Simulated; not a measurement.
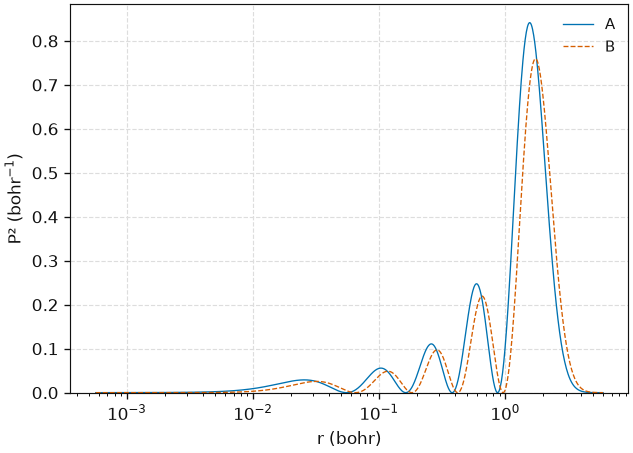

The actinium ion Ac³⁺ in the configuration [Rn]. Computed with the in-house radial solver: Dirac Kohn-Sham, Slater X-alpha with alpha = 1.023, spin-unpolarised, spherical densities, point nucleus.

The plot shows the radial probability densities P² (large components) of 6p1/2 and 6p3/2.

### Which curve belongs to which orbital?

A is 6p1/2; B is 6p3/2. 6p1/2: outer maximum at 1.56 bohr, ⟨r⟩ = 1.71 bohr, 4 nodes, eigenvalue −52.0 eV; 6p3/2: outer maximum at 1.73 bohr, ⟨r⟩ = 1.90 bohr, 4 nodes, eigenvalue −44.1 eV.

Time and hardware: the run behind this took 0.23 s on one thread (processor not recorded).
